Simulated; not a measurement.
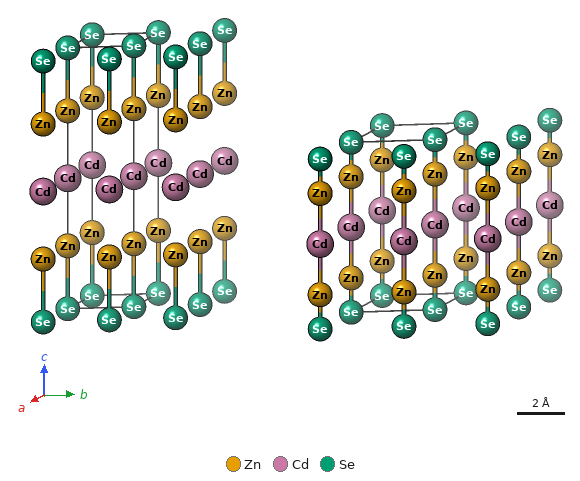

Two geometries of a crystal of Zn₂CdSe (a generated structure, set up in P6/mmm) (coarse preliminary run), drawn at one scale. One is the start of a relaxation, the other its converged end. Style: ball-and-stick. Shown: the cell of the calculation, repeated 2 × 2 × 1 with one cell outlined, slightly off an axis.

Method: DFT PBE, scalar-relativistic, plane waves, PAW. Settings: plane-wave cutoff 420 eV; k-point mesh 6 × 6 × 4; occupations gaussian; smearing width 0.1 eV; no spin polarisation; cell and atoms relaxed; force threshold 0.04 eV/Å; at most 70 steps.

> Which one is relaxed?

The left one is the relaxed one. The energy falls by 6155 meV per atom in 19 accepted moves (24 points after the start). The largest force component goes from 48 to 0.0034 eV/Å. Pressure: 112.49 GPa at the start and 0.01 GPa at the end. The line search rejected the trial steps at points 17, 18 of the run, counted from 0. The SCF was repeated 3 times at an unchanged geometry on a basis and grid sized afresh for the cell, which shifted the energy by 53.0 meV per atom at most. The largest moves relative to the cell, 0.45 Å, are those of Zn atoms. Se and Cd stay in place. Cell: a = b 3.632 → 2.869 Å (−21.0 %), c 7.455 → 11.443 Å (+53.5 %). Volume −4.2 %. Near-neighbour distances that change, for instance: Se–Zn 1.508 → 2.760 Å, Cd–Cd 3.632 → 2.869 Å, Se–Se 3.632 → 2.869 Å, Cd–Zn 2.219 → 2.961 Å. Near contacts open, among them: Cd–Zn (2.22 → 2.96 Å). The space group stays P6/mmm (No. 191).

Limits of the set-up: without a dispersion correction the spacing of layers or molecules that only dispersion holds together is unreliable.

Timing: the PBE cell relaxation behind this (4 atoms in its input) took 2.5 min (wall time) on one thread of Arm Neoverse V1, with a peak memory of 0.41 GiB. Command: `dft run input.yaml --threads 1 --pin off --max-ram 2560MiB --backend cpu --events-out ev --progress --plain --runs-dir out`. The host was shared with other jobs. The program was a development build.
